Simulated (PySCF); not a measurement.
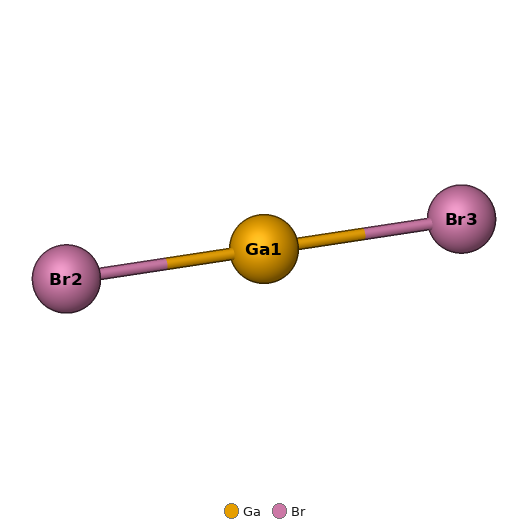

Charge +1, singlet. Harmonic vibrations computed with RKS-based PBE0, Ga def2-TZVP, Br def2-TZVP; non-relativistic; density fitting (PySCF 2.14.0) at a stationary point of the same level.

Q: How many imaginary frequencies does it have?

A: A minimum: no imaginary frequency, and the lowest mode lies at 90 cm⁻¹.

Q: List the wavenumbers.

A: 4 modes: 90, 90, 256, 472 cm⁻¹.

Run time: the PySCF run behind this (3 atoms in its input) took 27 s of wall time on 4 threads (processor not recorded).
